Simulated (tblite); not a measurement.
# SiH3S3 (SMILES S[Si](S)S): IPEA1-xTB

Aim: the vertical ionisation energy of SiH3S3 at IPEA1-xTB, from 2 runs. 

Program for the calculation: tblite 0.8.0.

16 further runs of the same task are left out: 16 set aside as unsound or not needed.

## (1) The system as given

SiH3S3: 7 atoms, total charge 0, spin state doublet. SMILES: `S[Si](S)S`. Geometry: relaxed at GFN2-xTB. This is one conformer, not always the lowest.

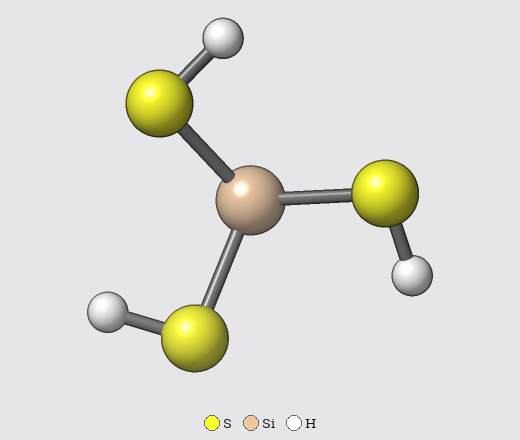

Viewed from a chosen angle; sulfur yellow, silicon light orange, hydrogen white.

## (2) Energy and forces at IPEA1-xTB

calc.py reads:

```python
"""IPEA1-xTB energy and gradient with ASE"""
import json
import numpy as np
from ase import Atoms
from ase.units import Bohr
from tblite.ase import TBLite
from ase.units import kcal, mol as mol_
from ase.units import Debye

system = Atoms(["S", "Si", "S", "S", "H", "H", "H"], positions=Bohr * np.array([
    [-3.470255, 0.211026, -1.659917],
    [0.170113, 1.104885, 0.007483],
    [0.250200, -0.353492, 3.843684],
    [3.074717, -0.831971, -2.149601],
    [-4.782481, 0.779455, 0.390493],
    [2.741275, -0.532563, 3.936715],
    [2.016432, -0.377359, -4.368858],
]))
start = system.get_positions()

system.calc = TBLite(
    method="IPEA1-xTB",
    charge=0,
    multiplicity=2,
    accuracy=0.1,
    spin_polarization=1.0,
)
print(f"E: {system.get_potential_energy() / (kcal / mol_):.6f} kcal/mol")
print(f"Dipole: {np.linalg.norm(system.get_dipole_moment()) / Debye:.4f} D")
print("Charges:", np.round(system.get_charges(), 4))
print("Forces (eV/angstrom):")
for a, F in zip(system, system.get_forces()):
    print(f"{a.symbol:<2} {F[0]:11.6f} {F[1]:11.6f} {F[2]:11.6f}")
json.dump(dict(energy=system.get_potential_energy(), forces=system.get_forces().tolist(), dipole=system.get_dipole_moment().tolist(), charges=system.get_charges().tolist(),
               symbols=system.get_chemical_symbols(), start=start.tolist(), final=system.positions.tolist()), open("results.json", "w"))
```

The run is started by

```sh
$ python calc.py
```

What it wrote:

```text
------------------------------------------------------------
  cycle        total energy    energy error   density error
------------------------------------------------------------
      1     -14.87748152260  -1.4951941E+01   2.8707841E-01
      2     -14.91117969357  -3.3698171E-02   1.4131351E-01
      3     -14.90254862304   8.6310705E-03   8.2351336E-02
      4     -14.92157059176  -1.9021969E-02   2.0498010E-02
      5     -14.92260241166  -1.0318199E-03   4.8129359E-03
      6     -14.92260348150  -1.0698441E-06   1.5882215E-03
      7     -14.92260277477   7.0673164E-07   9.4551130E-04
      8     -14.92260552837  -2.7535950E-06   1.6008735E-04
      9     -14.92260565565  -1.2728716E-07   5.1875060E-05
     10     -14.92260566861  -1.2960518E-08   2.9450005E-06
     11     -14.92260566859   2.4655833E-11   3.7268581E-06
     12     -14.92260566865  -6.4575900E-11   7.3732341E-07
------------------------------------------------------------

 total:                                   0.019 sec
E: -9364.076432 kcal/mol
Dipole: 1.5834 D
Charges: [-0.2069  0.2343 -0.2074 -0.2074  0.1286  0.1297  0.129 ]
Forces (eV/angstrom):
S     1.097510    0.493555    0.929450
Si   -0.274764   -1.862329    0.001670
S     0.374992    0.571352   -1.357784
S    -1.214927    0.851915    0.406287
H     0.119397   -0.048617   -0.326747
H    -0.327795    0.048719    0.072829
H     0.225587   -0.054595    0.274295
```

Wall time 0.28 s (1 thread of Intel Xeon at 2.70GHz, shared host).

## (3) The singlet cation

molecule.xyz reads:

```xyz
7

S     -1.836380     0.111670    -0.878390
Si     0.090020     0.584680     0.003960
S      0.132400    -0.187060     2.033990
S      1.627070    -0.440260    -1.137520
H     -2.530780     0.412470     0.206640
H      1.450620    -0.281820     2.083220
H      1.067050    -0.199690    -2.311900
```

job.py reads:

```python
import json
import numpy as np
from tblite.interface import Calculator
from tblite.interface import symbols_to_numbers

symbols = list(map(str, np.loadtxt("molecule.xyz", skiprows=2, usecols=0, dtype=str, ndmin=1)))
numbers = np.array(symbols_to_numbers(symbols))
positions = np.loadtxt("molecule.xyz", skiprows=2, usecols=(1, 2, 3), ndmin=2) / 0.529177210903

tb = Calculator("IPEA1-xTB", numbers, positions, charge=1, uhf=0)
tb.set("verbosity", 0)
tb.set("accuracy", 0.1)
tb.add("spin-polarization", 1.0)
sp = tb.singlepoint()

print(f"Energy: {sp.get('energy') * 27.211386:.8f} eV")
eps = np.atleast_2d(sp.get("orbital-energies")) * 27.211386
occ = np.atleast_2d(sp.get("orbital-occupations"))
filled = occ.sum(axis=0) if eps.shape[0] == 1 else occ[0]
homo = np.nonzero(filled > 0.5)[0].max()
print("  MO   occupation   energy/eV")
for i in range(max(0, homo - 4), min(eps.shape[1], homo + 5)):
    print(f"{i + 1:4d} {filled[i]:10.4f} {eps[0, i]:12.4f}")
mu = sp.get("dipole") * 2.541746
print(f"|mu|: {np.linalg.norm(mu):.4f} D, components " + " ".join(f"{c:.4f}" for c in mu))
q = sp.get("charges")
g = sp.get("gradient")
print("atom     charge      dE/dx        dE/dy        dE/dz   (Eh/bohr)")
for i, s in enumerate(symbols):
    print(f"{s:<2}{i + 1:<3} {q[i]:9.4f} {g[i, 0]:12.7f} {g[i, 1]:12.7f} {g[i, 2]:12.7f}")
print(f"gradient norm {np.linalg.norm(g):.6f} Eh/bohr")
out = {k: np.asarray(sp.get(k)).tolist() for k in ("energy", "gradient", "charges", "dipole", "orbital-energies", "orbital-occupations")}
out.update(symbols=symbols, positions=(positions * 0.529177210903).tolist())
json.dump(out, open("results.json", "w"))
```

The run is started by

```sh
$ python job.py
```

What it wrote:

```text
Energy: -394.86675028 eV
  MO   occupation   energy/eV
   8     1.0000     -16.3934
   9     1.0000     -16.3789
  10     1.0000     -16.2138
  11     1.0000     -15.6905
  12     1.0000     -15.6702
  13     0.0000     -13.3545
  14     0.0000      -9.6591
  15     0.0000      -9.6196
  16     0.0000      -8.6528
|mu|: 4.3165 D, components 0.6326 4.2699 -0.0253
atom     charge      dE/dx        dE/dy        dE/dz   (Eh/bohr)
S 1     -0.0397   -0.0351936   -0.0235452   -0.0216983
Si2      0.5055    0.0123739    0.0822910   -0.0002013
S 3     -0.0401   -0.0068017   -0.0270990    0.0380502
S 4     -0.0409    0.0297290   -0.0335191   -0.0159456
H 5      0.2052    0.0014268    0.0006446    0.0046149
H 6      0.2051    0.0030914   -0.0001805   -0.0035425
H 7      0.2049   -0.0046258    0.0014082   -0.0012774
gradient norm 0.117259 Eh/bohr
```

Run time: 0.18 s. Hardware: 1 thread of Intel Xeon at 2.70GHz, shared host.

## (4) Summary of results

Level: IPEA1-xTB.

```
                                          quantity         value
                      doublet SiH3S3: total energy  -14.92261 Eh
                     doublet SiH3S3: dipole moment        1.58 D
          doublet SiH3S3: largest force on an atom    1.882 eV/Å
                      singlet cation: total energy  -14.51109 Eh
                       singlet cation: HOMO energy     -15.67 eV
                       singlet cation: LUMO energy     -13.35 eV
                     singlet cation: HOMO–LUMO gap       2.32 eV
          singlet cation: largest force on an atom    4.279 eV/Å
vertical ionisation energy (to the singlet cation)     11.198 eV
```

In words: The vertical ionisation energy comes to 11.20 eV (258 kcal/mol). The largest force (doublet SiH3S3) is 1.88 eV/Å: the shape isn't a stationary point for this species at this level. Only the singlet of the ionised species was computed; a triplet could lie lower. No empirical shift is applied, and without it xTB methods put this difference several eV too high.
